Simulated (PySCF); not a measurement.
Run report: C6H5FO, spin–spin coupling calculation

- system: C6H5FO
- method: B3LYP/pcSseg-1 H:pcJ-1 F:pcJ-1 indirect spin-spin coupling, non-relativistic, gas phase (PySCF 2.14.0)

The geometry comes from this level: GFN2-xTB.

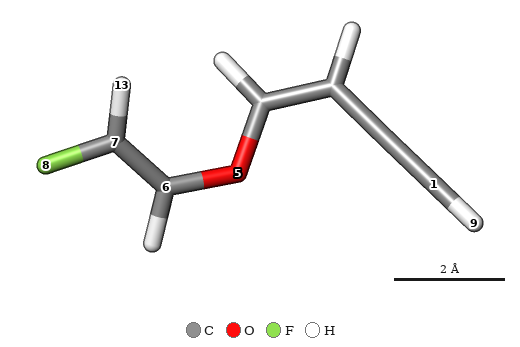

The input geometry (stick view, seen on its broad side; atoms are numbered from 1 in the order of the input). Bond lengths as drawn: C–C 1.20 to 1.41 Å, C–F 1.35 Å, C–H 1.05 to 1.08 Å and C–O 1.35 to 1.36 Å.

The input
```
{"job": {"xc": "B3LYP", "basis": {"default": "pcSseg-1", "H": "pcJ-1", "F": "pcJ-1"}, "nuclei": ["H", "F", "P", "Si", "B"], "kind": "j"}, "charge": 0, "multiplicity": 1}
C     -3.285269     0.825158     0.150512
C     -2.430828    -0.016185     0.080300
C     -1.437363    -1.010465     0.011201
C     -0.142383    -0.750566    -0.192747
O      0.302691     0.515006    -0.428942
C      1.605858     0.815582    -0.265748
C      2.525451     0.115036     0.386615
F      3.789955     0.575825     0.446863
H     -4.030101     1.561170     0.208474
H     -1.761294    -2.033281     0.132886
H      0.595617    -1.542022    -0.232517
H      1.856021     1.763375    -0.722113
H      2.407256    -0.818148     0.913505
```

The first line tells a small driver script what to run in PySCF; the rest is the geometry in Å.

Launched with:
```bash
OMP_NUM_THREADS=1 python <driver script> task.json out
```

Log
```
coarse grid: 11792 points
cycle   1  E = -406.3860633468  dE =  1.301e+00  |g| = 6.893e-01  |ddm| = 3.473e+00
cycle   2  E = -406.2853884884  dE =  1.007e-01  |g| = 1.011e+00  |ddm| = 1.414e+00
cycle   3  E = -406.4729702117  dE = -1.876e-01  |g| = 1.367e-01  |ddm| = 8.993e-01
cycle   4  E = -406.4765499126  dE = -3.580e-03  |g| = 5.334e-02  |ddm| = 1.228e-01
cycle   5  E = -406.4770330665  dE = -4.832e-04  |g| = 2.631e-02  |ddm| = 5.053e-02
cycle   6  E = -406.4771851597  dE = -1.521e-04  |g| = 6.897e-03  |ddm| = 2.200e-02
cycle   7  E = -406.4771941724  dE = -9.013e-06  |g| = 3.291e-03  |ddm| = 6.239e-03
cycle   8  E = -406.4771967617  dE = -2.589e-06  |g| = 5.183e-04  |ddm| = 2.735e-03
final grid: 116920 points
cycle   9  E = -406.5545287513  dE = -7.224e-05  |g| = 5.867e-03  |ddm| = 2.702e-02
cycle  10  E = -406.5545231317  dE =  5.620e-06  |g| = 8.294e-03  |ddm| = 9.111e-03
cycle  11  E = -406.5545353000  dE = -1.217e-05  |g| = 1.452e-03  |ddm| = 5.461e-03
cycle  12  E = -406.5545356971  dE = -3.970e-07  |g| = 5.351e-04  |ddm| = 1.327e-03
cycle  13  E = -406.5545357534  dE = -5.632e-08  |g| = 2.279e-04  |ddm| = 4.850e-04
cycle  14  E = -406.5545357655  dE = -1.213e-08  |g| = 3.535e-05  |ddm| = 1.701e-04
cycle  15  E = -406.5545357657  dE = -1.910e-10  |g| = 1.819e-05  |ddm| = 4.125e-05
```

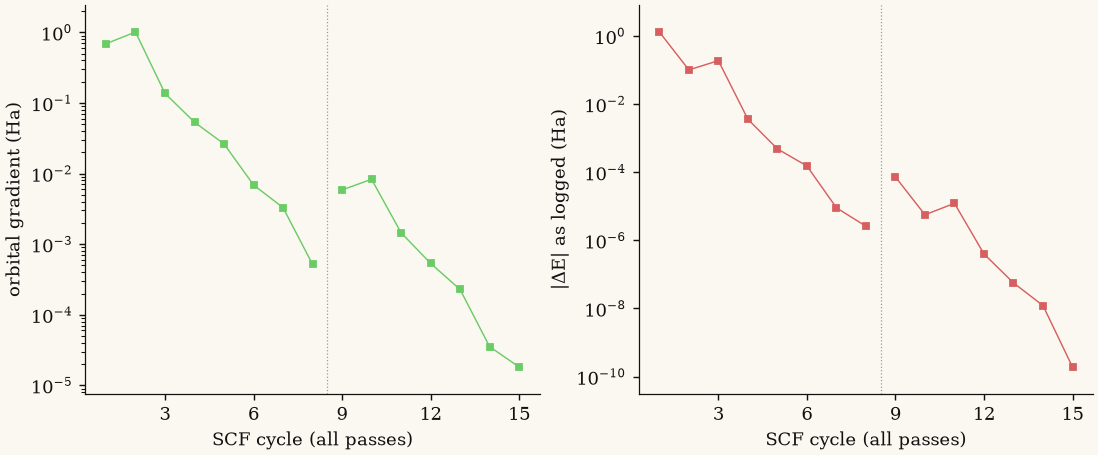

Convergence of the self-consistent field: orbital gradient and size of the energy change against the SCF cycle. The dotted line marks the change from a coarse to the final integration grid. The first 8 cycles use a coarse grid, the final grid takes over at cycle 9, and the field converges after 15 cycles in all.

```
converged SCF energy = -406.5545357657

Indirect spin-spin couplings (Hz)
  i      j    bonds     total        FC       PSO       DSO        SD
  7 F    8 H    8     -0.254    -0.211     0.396    -0.487     0.047
  7 F   10 H    5     -0.161     0.516    -0.001    -0.559    -0.116
  7 F   11 H    3      9.338    10.249    -0.139    -0.182    -0.589
  7 F   12 H    2     82.284    76.669     9.539    -1.676    -2.248
  8 H    9 H    4     -3.897    -3.669     1.420    -1.648         -
  8 H   10 H    5      0.901     1.240     1.017    -1.356         -
  9 H   10 H    3      7.589     7.805     0.098    -0.313         -
  9 H   11 H    5      0.313     0.553     1.233    -1.472         -
  9 H   12 H    6      0.311     0.338     0.098    -0.125         -
 10 H   11 H    4     -0.845    -0.491     1.547    -1.900         -
 10 H   12 H    5      0.386    -0.106    -2.222     2.714         -
 11 H   12 H    3     10.919    11.794     2.374    -3.249         -
```

Results in brief

```tsv
quantity	value
outcome	converged
total energy	−406.554536 hartree
HOMO	−6.34 eV
LUMO	−1.21 eV
dipole moment	1.24 D
hardware	1 CPU thread, shared host
wall time	27 s
peak memory	0.86 GiB
```

Hardware: one thread of Arm Neoverse V2. The machine was shared with other jobs.
